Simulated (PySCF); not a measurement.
# C7H7NO: runs on many settings

Which settings matter for C7H7NO (`N#CC[C@@H]1C=CC(=O)C1`)?

The runs use PySCF 2.14.0, with density-fitted response routines of our own; the level of theory stands in each step. All values are computed, except where a source is named. Atoms are numbered from 0 throughout.

### 1 Starting geometry

16 atoms, charge 0, multiplicity 1; geometry from: GFN2-xTB.

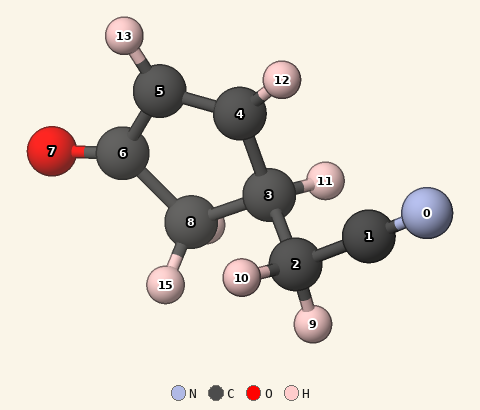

As it starts; nitrogen light blue, carbon dark grey, oxygen red, hydrogen pink, atoms numbered; sticks join atoms by distance.

### 2 Nuclear shieldings: PBE0/pcSseg-1

Job settings and geometry (Å):

```
{"job": {"kind": "nmr", "xc": "PBE0", "basis": "pcSseg-1"}, "charge": 0, "multiplicity": 1}
N     -3.550600     0.604595     0.520681
C     -2.634031     0.096199     0.065660
C     -1.464092    -0.542362    -0.481965
C     -0.241567    -0.327901     0.432141
C      0.122600     1.125092     0.529539
C      1.369781     1.374914     0.139054
C      2.044261     0.135854    -0.277451
O      3.175851     0.011939    -0.671306
C      1.029001    -0.989681    -0.114287
H     -1.671206    -1.611451    -0.583702
H     -1.268398    -0.125059    -1.474079
H     -0.490836    -0.707655     1.429400
H     -0.595323     1.847978     0.880539
H      1.862427     2.330106     0.114526
H      1.434231    -1.743699     0.560196
H      0.870304    -1.469925    -1.080358
```

Level: GIAO PBE0/pcSseg-1 NMR shielding, non-relativistic, gas phase.

Run with:

```bash
OMP_NUM_THREADS=1 python probes_run.py task.json out
```

The driver reads the jobs from task.json and runs them one after another.

Output:

```text
coarse grid: 14096 points
cycle   1  E = -400.1675918249  dE =  1.559e+00  |g| = 8.568e-01  |ddm| = 3.813e+00
cycle   2  E = -399.6053933069  dE =  5.622e-01  |g| = 1.862e+00  |ddm| = 3.216e+00
cycle   3  E = -400.3185920036  dE = -7.132e-01  |g| = 1.717e-01  |ddm| = 2.466e+00
cycle   4  E = -400.3249727052  dE = -6.381e-03  |g| = 7.185e-02  |ddm| = 2.033e-01
cycle   5  E = -400.3260855899  dE = -1.113e-03  |g| = 2.692e-02  |ddm| = 7.683e-02
cycle   6  E = -400.3262412985  dE = -1.557e-04  |g| = 8.013e-03  |ddm| = 2.459e-02
cycle   7  E = -400.3262534866  dE = -1.219e-05  |g| = 3.301e-03  |ddm| = 7.141e-03
cycle   8  E = -400.3262555202  dE = -2.034e-06  |g| = 1.174e-03  |ddm| = 3.793e-03
final grid: 138264 points
cycle   9  E = -400.3902579346  dE = -2.210e-05  |g| = 1.242e-02  |ddm| = 3.500e-02
cycle  10  E = -400.3901669368  dE =  9.100e-05  |g| = 2.494e-02  |ddm| = 3.171e-02
cycle  11  E = -400.3902890052  dE = -1.221e-04  |g| = 2.312e-03  |ddm| = 2.352e-02
cycle  12  E = -400.3902901018  dE = -1.097e-06  |g| = 5.035e-04  |ddm| = 2.122e-03
cycle  13  E = -400.3902901379  dE = -3.608e-08  |g| = 2.874e-04  |ddm| = 5.055e-04
cycle  14  E = -400.3902901552  dE = -1.737e-08  |g| = 6.052e-05  |ddm| = 2.317e-04
cycle  15  E = -400.3902901560  dE = -7.592e-10  |g| = 1.749e-05  |ddm| = 6.255e-05
converged SCF energy = -400.3902901560

GIAO shielding tensors (ppm)
atom      isotropic    diamagn.    paramagn.     s11        s22        s33       span
  0 N      -34.374     339.708    -374.082   -204.900   -198.459    300.237    505.137
  1 C       64.080     259.502    -195.422    -52.803    -47.699    292.741    345.545
  2 C      163.399     248.818     -85.419    145.963    163.778    180.455     34.493
  3 C      144.320     248.586    -104.266    136.151    147.019    149.791     13.640
  4 C       12.896     256.651    -243.755   -118.810      6.860    150.639    269.449
  5 C       43.469     254.305    -210.836    -57.183     48.992    138.598    195.781
  6 C      -21.788     249.157    -270.945   -100.734    -24.022     59.392    160.126
  7 O     -303.592     394.909    -698.500   -888.827   -373.409    351.460   1240.287
  8 C      144.379     250.577    -106.198    131.597    137.135    164.405     32.808
  9 H       29.122      27.960       1.162     23.458     29.062     34.846     11.388
 10 H       29.888      29.093       0.795     25.538     29.597     34.530      8.993
 11 H       28.535      31.779      -3.245     24.593     27.545     33.467      8.874
 12 H       23.451      32.580      -9.129     19.098     23.395     27.861      8.763
 13 H       25.272      31.055      -5.783     23.492     24.670     27.654      4.162
 14 H       29.140      29.692      -0.552     24.843     27.873     34.704      9.861
 15 H       30.057      30.518      -0.461     25.617     30.201     34.353      8.736
```

Run time: 30 s. Hardware: 1 thread of Intel Xeon Platinum 8488C, shared host; peak memory 0.83 GiB.

Shifts follow as δ = σ(reference) − σ, with reference shieldings (ppm) from runs at the same level and on the same kind of geometry: 1H TMS 31.72, 13C TMS 186.9, 15N NH3 267.7, 17O H2O 336.1. The references are single molecules in the gas phase, so shifts against H2O, NH3, PH3, H3PO4 or CFCl3 are not on the usual liquid scales and can be off by tens of ppm.

| atoms | environment | σ (ppm) | δ (ppm) | δ scaled to CDCl3 |
| --- | --- | --- | --- | --- |
| C6 | ketone carbonyl carbon | -21.8 | 208.7 | 201.8 |
| C4 | β carbon of a C=C–C=O unit | 12.9 | 174.0 | 167.9 |
| C5 | α carbon of a C=C–C=O unit | 43.5 | 143.5 | 138.1 |
| C1 | nitrile carbon | 64.1 | 122.8 | 118.0 |
| C3 | allylic sp3 CH | 144.3 | 42.6 | 39.7 |
| C8 | sp3 CH2 α to a carbonyl | 144.4 | 42.5 | 39.6 |
| C2 | sp3 CH2 α to a nitrile | 163.4 | 23.5 | 21.0 |
| H12 | hydrogen on a β carbon of a C=C–C=O unit | 23.45 | 8.27 | 7.90 |
| H13 | hydrogen on an α carbon of a C=C–C=O unit | 25.27 | 6.44 | 6.18 |
| H11 | hydrogen on an allylic sp3 CH | 28.53 | 3.18 | 3.11 |
| H9 | hydrogen on an sp3 CH2 α to a nitrile | 29.12 | 2.59 | 2.55 |
| H14 | hydrogen on an sp3 CH2 α to a carbonyl | 29.14 | 2.58 | 2.53 |
| H10 | hydrogen on an sp3 CH2 α to a nitrile | 29.89 | 1.83 | 1.83 |
| H15 | hydrogen on an sp3 CH2 α to a carbonyl | 30.06 | 1.66 | 1.67 |
| N0 | nitrile nitrogen | -34.4 | 302.1 | – |
| O7 | ketone oxygen | -303.6 | 639.7 | – |

The scaled column applies a straight-line fit of computed shieldings to shifts measured in CDCl3 (root-mean-square error 0.16 ppm for H, 1.9 ppm for C).

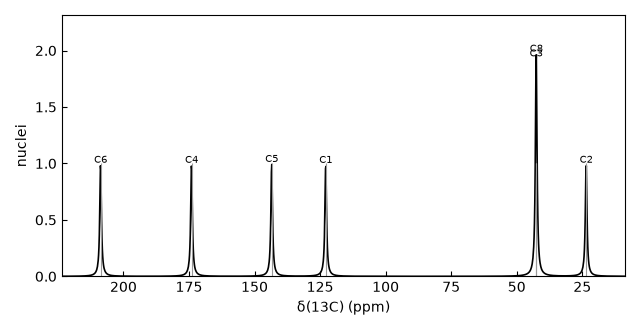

13C lines at the computed shifts, without couplings. Lines are broadened to a width of 0.74 ppm (Lorentzian).

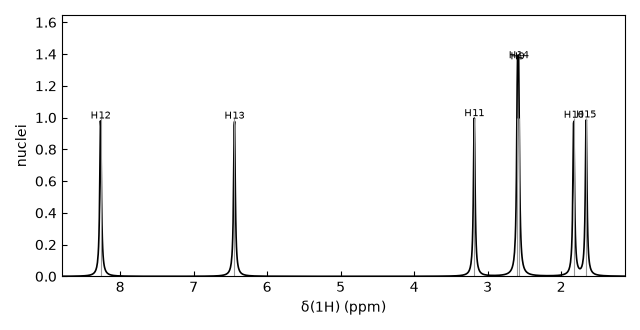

1H lines at the computed shifts, without couplings. Lines are broadened to a width of 0.03 ppm (Lorentzian).

The run also stored atomic charges by several schemes (e):

| atoms | Mulliken | IAO | Hirshfeld | ESP fit |
| --- | --- | --- | --- | --- |
| N0 | -0.24 | -0.24 | -0.23 | -0.48 |
| C1 | 0.05 | 0.14 | 0.09 | 0.44 |
| C2 | -0.13 | -0.30 | -0.04 | -0.50 |
| C3 | -0.34 | -0.11 | -0.01 | 0.31 |
| C4 | -0.04 | -0.11 | -0.01 | -0.20 |
| C5 | -0.09 | -0.21 | -0.05 | -0.37 |
| C6 | 0.22 | 0.37 | 0.15 | 0.71 |
| O7 | -0.36 | -0.41 | -0.25 | -0.52 |
| C8 | -0.14 | -0.33 | -0.08 | -0.48 |

Hirshfeld charges:

N0 -0.23; C1 0.09; C2 -0.04; C3 -0.01; C4 -0.01; C5 -0.05; C6 0.15; O7 -0.25; C8 -0.08; H9 0.07; H10 0.07; H11 0.05; H12 0.06; H13 0.06; H14 0.06; H15 0.06

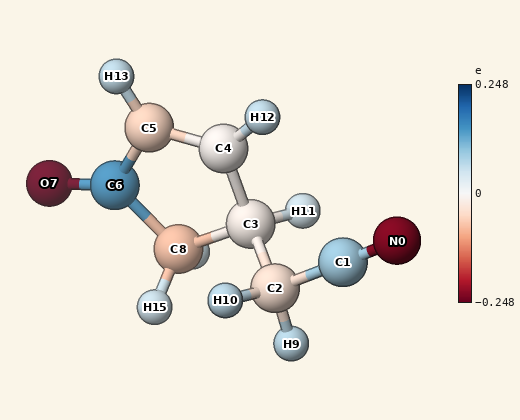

Hirshfeld charges, as colours on the atoms.

Mayer bond orders: N0–C1 3.06, C1–C2 1.02, C2–C3 0.97, C3–C4 1.01, C4–C5 1.75, C5–C6 1.03, C6–O7 1.99, C6–C8 0.99, C8–C3 0.99.

Ring of atoms C3, C4, C5, C6, C8: NICS(0) 1.3, NICS(1) -3.4, NICS(1)zz -4.7 ppm (means of both faces). The ring holds saturated atoms, so no π current runs round it: these values come from its σ bonds, any local π bonds and neighbouring rings, and say nothing of aromaticity.

### 3 Ultraviolet spectrum: PBE0/def2-SVPD

Settings changed since step 2:

```diff
@@ -1,2 +1,2 @@
-{"job": {"kind": "nmr", "xc": "PBE0", "basis": "pcSseg-1"}, "charge": 0, "multiplicity": 1}
+{"job": {"kind": "uv", "xc": "PBE0", "basis": "def2-SVPD", "nstates": 6, "ntriplets": 2}, "charge": 0, "multiplicity": 1}
 N     -3.550600     0.604595     0.520681
```

Level: TDDFT PBE0/def2-SVPD, vertical, gas phase, core orbitals frozen in the response.

Output:

```text
coarse grid: 14096 points
cycle   1  E = -399.9478029881  dE =  1.483e+00  |g| = 8.231e-01  |ddm| = 6.578e+00
cycle   2  E = -399.3810180139  dE =  5.668e-01  |g| = 1.837e+00  |ddm| = 4.210e+00
cycle   3  E = -400.0939415772  dE = -7.129e-01  |g| = 1.583e-01  |ddm| = 3.328e+00
cycle   4  E = -400.0993732725  dE = -5.432e-03  |g| = 7.079e-02  |ddm| = 4.216e-01
cycle   5  E = -400.1005266190  dE = -1.153e-03  |g| = 2.367e-02  |ddm| = 1.754e-01
cycle   6  E = -400.1006570107  dE = -1.304e-04  |g| = 6.497e-03  |ddm| = 5.398e-02
cycle   7  E = -400.1006661737  dE = -9.163e-06  |g| = 2.425e-03  |ddm| = 1.508e-02
final grid: 138264 points
cycle   8  E = -400.1633887817  dE = -9.868e-06  |g| = 1.507e-02  |ddm| = 1.741e-01
cycle   9  E = -400.1632407866  dE =  1.480e-04  |g| = 3.102e-02  |ddm| = 6.429e-02
cycle  10  E = -400.1634357203  dE = -1.949e-04  |g| = 1.963e-03  |ddm| = 4.307e-02
cycle  11  E = -400.1634366120  dE = -8.917e-07  |g| = 2.210e-04  |ddm| = 3.547e-03
cycle  12  E = -400.1634366219  dE = -9.846e-09  |g| = 1.074e-04  |ddm| = 9.171e-04
cycle  13  E = -400.1634366238  dE = -1.911e-09  |g| = 6.362e-05  |ddm| = 2.664e-04
cycle  14  E = -400.1634366246  dE = -8.079e-10  |g| = 1.757e-05  |ddm| = 9.333e-05
converged SCF energy = -400.1634366246

Static polarisability (au): isotropic 84.365, principal 59.857 76.874 116.363

Singlet excitations
state   eV       nm        f      main configurations
  1   3.7947    326.7   0.00021   H->L 0.97
  2   6.1257    202.4   0.31253   H-1->L 0.93
  3   6.5600    189.0   0.00533   H->L+2 0.59, H->L+1 0.10, H->L+4 0.09
  4   6.8330    181.4   0.00787   H->L+1 0.85
  5   6.8955    179.8   0.00331   H-2->L 0.86
  6   7.0684    175.4   0.01308   H-3->L 0.89

Triplet excitations (Tamm-Dancoff, eV): 3.3192 3.8318
```

It took 47 s on 1 thread of Intel Xeon Platinum 8488C, shared host; peak memory 0.97 GiB.

Frontier orbitals and where they lie:

| orbital | eV | atoms |
| --- | --- | --- |
| HOMO−3 | -9.91 | N0 44 %, C1 33 %, C2 6 % |
| HOMO−2 | -9.81 | N0 43 %, C1 32 %, C2 10 % |
| HOMO−1 | -8.53 | C5 29 %, C4 26 %, O7 16 % |
| HOMO | -7.59 | O7 61 %, C6 12 %, C8 11 % |
| LUMO | -1.89 | C4 29 %, C6 19 %, O7 19 % |
| LUMO+1 | 0.16 | C2 16 %, C1 15 %, N0 10 % |
| LUMO+2 | 0.45 | C1 17 %, N0 16 %, C5 10 % |

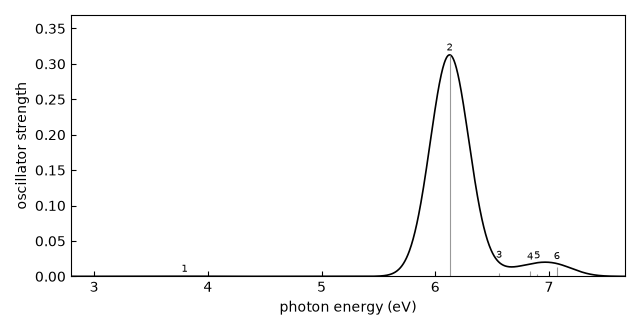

Absorption spectrum from the 6 singlet states computed; above the last one it falls off for lack of states. Lines are broadened to a width of 0.40 eV (Gaussian).

Ground-state properties from the same run:

| property | computed |
| --- | --- |
| dipole moment (D) | 1.33 |
| polarisability (Å³) | 12.50 |
| HOMO–LUMO gap (eV) | 5.70 |
| −ε(HOMO) (eV) | 7.59 |

### 4 Ultraviolet spectrum: wB97X/def2-SVPD

Settings changed since step 3:

```diff
@@ -1,2 +1,2 @@
-{"job": {"kind": "uv", "xc": "PBE0", "basis": "def2-SVPD", "nstates": 6, "ntriplets": 2}, "charge": 0, "multiplicity": 1}
+{"job": {"kind": "uv", "xc": "wB97X", "basis": "def2-SVPD", "nstates": 25, "ntriplets": 0, "tda": false, "scf": {"level_shift": 0.1}}, "charge": 0, "multiplicity": 1}
 N     -3.550600     0.604595     0.520681
```

Level: TDDFT wB97X/def2-SVPD, vertical, gas phase, core orbitals frozen in the response.

Output:

```text
final grid: 138264 points
cycle   1  E = -400.2778292588  dE =  1.989e+00  |g| = 9.995e-01  |ddm| = 6.262e+00
cycle   2  E = -400.2204339314  dE =  5.740e-02  |g| = 1.276e+00  |ddm| = 2.862e+00
cycle   3  E = -400.5187000973  dE = -2.983e-01  |g| = 1.617e-01  |ddm| = 1.487e+00
cycle   4  E = -400.5245796840  dE = -5.880e-03  |g| = 3.268e-02  |ddm| = 4.066e-01
cycle   5  E = -400.5248859010  dE = -3.062e-04  |g| = 1.529e-02  |ddm| = 1.149e-01
cycle   6  E = -400.5249581090  dE = -7.221e-05  |g| = 4.728e-03  |ddm| = 4.260e-02
cycle   7  E = -400.5249695582  dE = -1.145e-05  |g| = 1.691e-03  |ddm| = 1.770e-02
cycle   8  E = -400.5249723492  dE = -2.791e-06  |g| = 7.898e-04  |ddm| = 9.111e-03
cycle   9  E = -400.5249728070  dE = -4.577e-07  |g| = 3.154e-04  |ddm| = 3.714e-03
cycle  10  E = -400.5249728869  dE = -7.992e-08  |g| = 1.026e-04  |ddm| = 1.482e-03
cycle  11  E = -400.5249728977  dE = -1.081e-08  |g| = 3.130e-05  |ddm| = 5.943e-04
cycle  12  E = -400.5249728990  dE = -1.344e-09  |g| = 1.565e-05  |ddm| = 1.904e-04
cycle  13  E = -400.5249728993  dE = -2.834e-10  |g| = 6.022e-06  |ddm| = 8.380e-05
level shift removed, Fock matrix diagonalised once more
converged SCF energy = -400.5249728993

Static polarisability (au): isotropic 83.790, principal 60.305 76.006 115.059

Singlet excitations
state   eV       nm        f      main configurations
  1   4.0690    304.7   0.00023   H->L 0.90
  2   6.3785    194.4   0.38455   H-1->L 0.95
  3   7.2821    170.3   0.00246   H->L+2 0.36, H->L+7 0.29
  4   7.7159    160.7   0.00023   H-6->L 0.42, H-2->L 0.27
  5   7.8008    158.9   0.01763   H->L+1 0.46, H->L+5 0.18, H->L+3 0.11
  6   7.9225    156.5   0.00032   H-3->L+3 0.19, H-2->L+5 0.17, H-2->L+2 0.16
  7   8.1928    151.3   0.00355   H-3->L 0.25, H-7->L 0.24, H-6->L 0.11
  8   8.2555    150.2   0.00373   H-2->L+3 0.15, H-1->L+1 0.14, H-3->L+2 0.11
  9   8.2962    149.4   0.00247   H-3->L+3 0.20, H-7->L 0.12, H-2->L+2 0.09
 10   8.4329    147.0   0.04404   H-1->L+1 0.53
 11   8.5145    145.6   0.02351   H-5->L 0.44, H-3->L 0.13, H-4->L 0.11
 12   8.6511    143.3   0.00365   H-8->L 0.36, H-9->L 0.32, H-5->L 0.10
 13   8.7188    142.2   0.08492   H-1->L+2 0.51, H-1->L+7 0.15
 14   8.8165    140.6   0.00020   H->L+1 0.33, H->L+5 0.17, H->L+10 0.13
 15   8.9592    138.4   0.02004   H-3->L 0.28, H-2->L 0.23, H-4->L 0.09
 16   9.0170    137.5   0.00301   H->L+2 0.23, H-10->L 0.20, H->L+4 0.19
 17   9.1141    136.0   0.04795   H->L+6 0.19, H-2->L 0.17, H->L+7 0.14
 18   9.1916    134.9   0.00411   H->L+6 0.20, H-7->L 0.13, H-2->L 0.10
 19   9.3173    133.1   0.01693   H-10->L 0.27, H-1->L+6 0.20, H->L+4 0.10
 20   9.3530    132.6   0.00301   H-1->L+6 0.39, H-10->L 0.13
 21   9.4144    131.7   0.12773   H->L+3 0.36, H->L+5 0.17, H->L+10 0.11
 22   9.4755    130.8   0.01588   H-1->L+3 0.28, H-1->L+5 0.21, H-1->L+1 0.10
 23   9.5898    129.3   0.00457   H-4->L+2 0.20, H-4->L+5 0.15, H-4->L+1 0.08
 24   9.6165    128.9   0.02762   H-1->L+7 0.36, H-1->L+4 0.25, H-1->L+5 0.12
 25   9.6587    128.4   0.01530   H-4->L+3 0.26
```

Run time: 1.7 min. Hardware: 1 thread of Intel Xeon Platinum 8488C, shared host; peak memory 1.1 GiB.

Key values: HOMO -10.06 eV, LUMO 0.28 eV; lowest singlet 4.07 eV.

### 5 Excited states and response: wB97X/IGLO-II in dichloromethane

Settings changed since step 4:

```diff
@@ -1,2 +1,2 @@
-{"job": {"kind": "uv", "xc": "wB97X", "basis": "def2-SVPD", "nstates": 25, "ntriplets": 0, "tda": false, "scf": {"level_shift": 0.1}}, "charge": 0, "multiplicity": 1}
+{"job": {"kind": "uv", "xc": "wB97X", "basis": "IGLO-II", "solvent": "dichloromethane", "nstates": 12, "ntriplets": 0, "tda": true, "scf": {"guess": "atom"}}, "charge": 0, "multiplicity": 1}
 N     -3.550600     0.604595     0.520681
```

Method: TDA wB97X/IGLO-II, vertical, IEF-PCM dichloromethane (non-equilibrium linear response), core orbitals frozen in the response.

Output:

```text
final grid: 138264 points
cycle   1  E = -400.6519636042  dE =  3.631e+00  |g| = 1.122e+00  |ddm| = 3.451e+00
cycle   2  E = -400.6816320050  dE = -2.967e-02  |g| = 1.150e+00  |ddm| = 1.688e+00
cycle   3  E = -400.9062710948  dE = -2.246e-01  |g| = 1.904e-01  |ddm| = 8.551e-01
cycle   4  E = -400.9140718585  dE = -7.801e-03  |g| = 4.825e-02  |ddm| = 1.422e-01
cycle   5  E = -400.9146915699  dE = -6.197e-04  |g| = 1.110e-02  |ddm| = 5.898e-02
cycle   6  E = -400.9147327308  dE = -4.116e-05  |g| = 4.439e-03  |ddm| = 1.607e-02
cycle   7  E = -400.9147406363  dE = -7.906e-06  |g| = 2.297e-03  |ddm| = 7.335e-03
cycle   8  E = -400.9147423784  dE = -1.742e-06  |g| = 8.063e-04  |ddm| = 3.650e-03
cycle   9  E = -400.9147427638  dE = -3.854e-07  |g| = 3.004e-04  |ddm| = 1.782e-03
cycle  10  E = -400.9147428029  dE = -3.905e-08  |g| = 7.989e-05  |ddm| = 5.984e-04
cycle  11  E = -400.9147428083  dE = -5.419e-09  |g| = 4.087e-05  |ddm| = 1.882e-04
cycle  12  E = -400.9147428092  dE = -8.829e-10  |g| = 1.156e-05  |ddm| = 7.938e-05
converged SCF energy = -400.9147428092

Static polarisability (au): isotropic 98.051, principal 65.713 88.935 139.507

Singlet excitations
state   eV       nm        f      main configurations
  1   4.2833    289.5   0.00038   H->L 0.90
  2   6.5592    189.0   0.58411   H-1->L 0.93
  3   7.5766    163.6   0.00140   H->L+3 0.20, H-2->L 0.17, H-5->L 0.14
  4   7.6742    161.6   0.00299   H-2->L 0.20, H->L+3 0.20, H->L+4 0.11
  5   8.0530    154.0   0.00026   H-2->L+1 0.40, H-3->L+2 0.18
  6   8.1597    151.9   0.00140   H-5->L 0.39, H-7->L 0.19, H-3->L 0.14
  7   8.3849    147.9   0.02433   H-3->L+1 0.28, H-2->L+2 0.25
  8   8.3987    147.6   0.00765   H-3->L+2 0.36, H-2->L+1 0.20
  9   8.5301    145.3   0.07143   H-4->L 0.34, H-3->L 0.23, H-5->L 0.15
 10   8.8114    140.7   0.01256   H->L+1 0.30, H->L+4 0.18, H->L+6 0.15
 11   8.8219    140.5   0.00332   H-9->L 0.48, H-8->L 0.27
 12   9.0140    137.5   0.09227   H-1->L+3 0.42, H-1->L+2 0.19, H-1->L+1 0.15
```

Run time: 53 s. Hardware: 1 thread of Intel Xeon Platinum 8488C, shared host; peak memory 1.2 GiB.

This run: HOMO -9.87 eV, LUMO 0.69 eV; lowest singlet 4.28 eV.

(Continued in part 2 of 2.)
